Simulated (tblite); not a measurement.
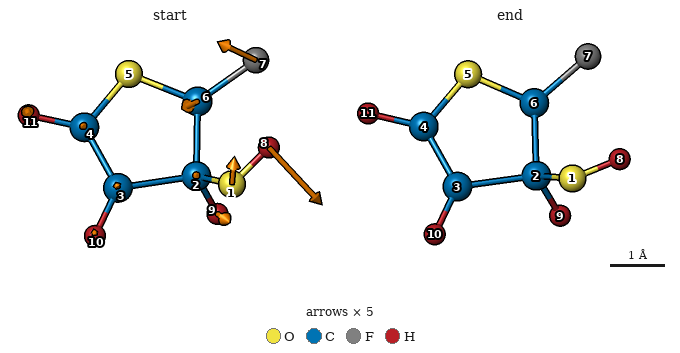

The structure of C$_{4}$H$_{4}$FO$_{2}$ (multiplicity 2) before (left) and after (right) a relaxation, at one scale. The orange arrows give the displacements, magnified 5 times.

The picture is a ball-and-stick view, seen at a tilt.

Computed with tblite 0.8.0, GFN2-xTB geometry optimisation, gas phase. 

> What changed between the two?

After 49 geometry steps the energy has fallen by 0.187 eV. The atom that moves furthest after the best rigid fit is H8 (0.31 Å). Largest moves by element: H 0.31 Å, F 0.20 Å, O 0.12 Å, C 0.12 Å. Some distances before and after: O5–C6 1.390 → 1.355 Å, C4–O5 1.379 → 1.359 Å, O1–C2 1.405 → 1.421 Å, O1–H8 0.978 → 0.964 Å. Bond angles that change, for instance: O5–C6–F7 123.0° → 115.3°, C3–C2–C6 101.7° → 98.4°, C2–O1–H8 106.0° → 109.2°. Among other motions, torsion angles change about O1–C2 by about 25°.

Time and hardware: the GFN2-xTB geometry optimisation behind this (11 atoms in its input) needed 0.16 s (wall time) on one thread of Arm Neoverse V2, with a peak memory of 0.18 GiB. The host was shared, so the time is rough.
